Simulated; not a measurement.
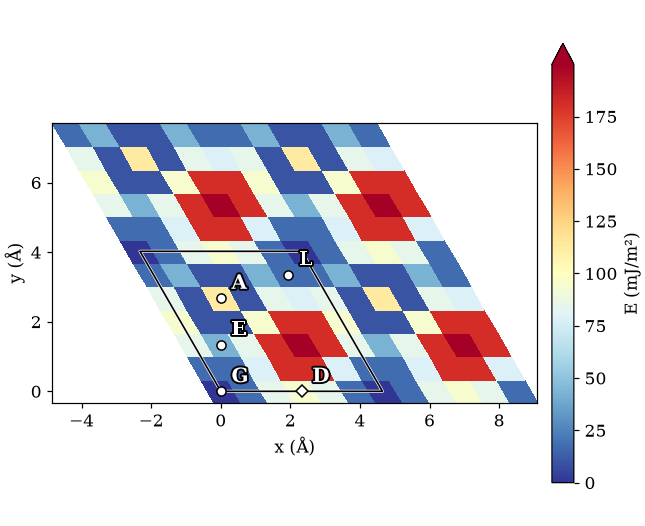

A bilayer of two InSb sheets of the honeycomb type (4 atoms in the cell). The upper layer of a bilayer is slid over the lower one; relaxed at each slide: the heights of all atoms; the origin of the map has Sb4 above In1. Places are given modulo a cell vector. The map is drawn in real space over the plane of the slide. The grid has 6 × 6 points; 10 points were computed and 26 follow by symmetry. Energies are in mJ/m², from the lowest grid point. The relaxed layer distance jumps between some neighbouring points. All numbers below come from DFT PBE+D3(BJ), scalar-relativistic, plane waves, PAW. Settings: cutoff 420 eV, k-mesh 6×6×1, gaussian smearing 0.05 eV, no spin polarisation.

Drawn: one coloured cell a grid point, the outline of one cell of the 2 × 2 shown, one colour for all values above the top of the scale, lettered points.

> Is L the lowest point of the computed grid?

No. L lies 18 mJ/m² above the lowest grid point, which is at (0/6, 0/6) of the cell vectors.

> Rank the lettered points by energy, lowest first.

G (0 mJ/m²), L (18 mJ/m²), E (43 mJ/m²), D (95 mJ/m²), A (113 mJ/m²).

PAW datasets: the set soft_1.

Time and hardware: the run behind this (4 atoms in its input) took 28 min of wall time on one thread of Arm Neoverse N1. Launch command: `dft run input.yaml --threads 1 --pin off --max-ram 3072MiB --backend cpu --events-out ev --progress --plain --runs-dir out`. The host was shared, and the program was a development build.
